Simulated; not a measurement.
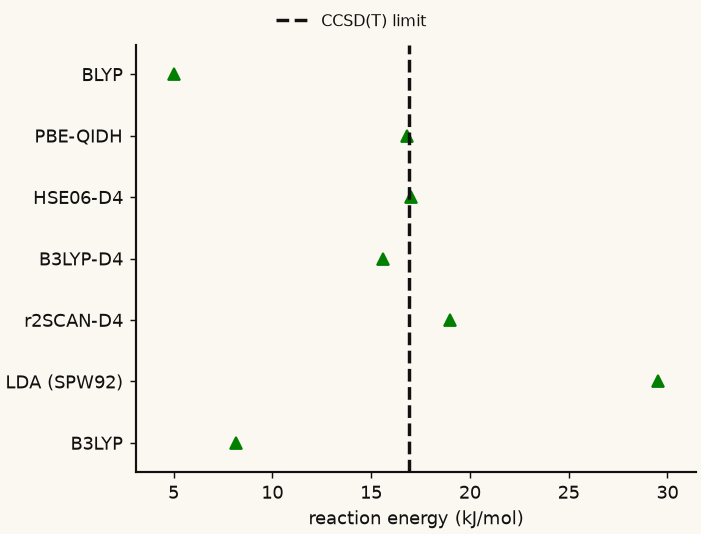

Electronic reaction energy of C₂H₉NSSi (NC(S)C[SiH3]) + H₂Se ([SeH2]) → CH₆SeSi ([SiH3]C[SeH]) + CH₅NS (NCS) (SMILES in brackets) at several levels (functionals in def2-TZVPP unless a basis is named), isolated molecules at PBE0-D4 triple-zeta geometries, minima by their frequencies, no zero-point or thermal terms. The line is frozen-core CCSD(T) at the basis limit (MP2 extrapolated from triple and quadruple zeta, plus CCSD(T) less MP2 in a smaller set). PBE-QIDH holds a correlation term that converges slowly with the basis, so part of the distance to the limit is basis error. No dispersion term is added to BLYP, PBE-QIDH and B3LYP.

Q: Which level comes closest to the line (CCSD(T) limit), and which misses most?

A: Closest HSE06-D4 (17.0 kJ/mol), against 16.9 kJ/mol; farthest LDA (SPW92) (29.5 kJ/mol).

Q: What do zero-point energy and temperature add?

A: Zero-point change 7.9 kJ/mol; at 298.15 K and 1 bar the CCSD(T) limit plus thermal terms gives an enthalpy of reaction of 23.9 and a free energy of 16.0 kJ/mol (harmonic PBE0-D4 modes, ideal gas).

Known limits of this run: no scalar relativity up to krypton; outer-core shells are correlated without core-valence functions, which makes the correlated values less sure; one conformer of each flexible molecule.
